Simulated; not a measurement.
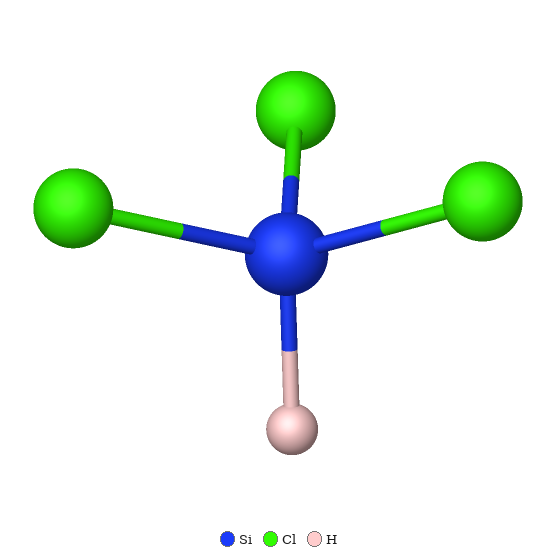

Harmonic vibrations computed with RKS PBE0-D4/def2-TZVP at a stationary point of the same level.

**Minimum or transition state?**

A minimum: no imaginary frequency, and the lowest mode lies at 172 cm⁻¹.

**List the wavenumbers.**

9 modes: 172, 172, 250, 495, 604, 604, 800, 800, 2301 cm⁻¹.

Timing: a run of the PBE0-D4/def2-TZVP vibrational analysis behind this (5 atoms in its input) took 15 s (wall time) on 8 threads of Arm Neoverse V2. The host was shared, and the program was a development build.
